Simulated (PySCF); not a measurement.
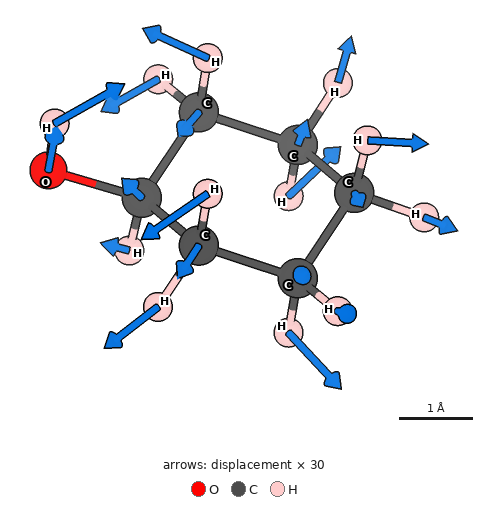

This is a relaxation of C₆H₁₂O. The starting structure is drawn; blue arrows show the displacements, magnified 30 times. The two geometries are superimposed by the best rigid fit.

Style: ball-and-stick. Shown from a free direction.

The start comes from GFN2-xTB.

The calculation used PBE0-D3(BJ)/def2-SVP geometry optimisation, gas phase in PySCF. 

Atoms of which element are displaced furthest, and by how much?

Hydrogen: up to 0.042 Å, against 0.030 Å for oxygen.

What did the optimiser do to the structure, and how much energy did it gain?

The largest moves after the best rigid fit, 0.042 Å, are those of H atoms. Largest moves by element: H 0.042 Å, O 0.030 Å, C 0.023 Å. Near-neighbour distances that change, for instance: C–H 1.094 → 1.107 Å, C–O 1.412 → 1.406 Å. Over 3 geometry steps the energy falls by 0.045 eV. Largest force component: 0.9 eV/Å at the start, 0.0077 eV/Å at the end. The run took roughly 40 core-seconds on a shared host.
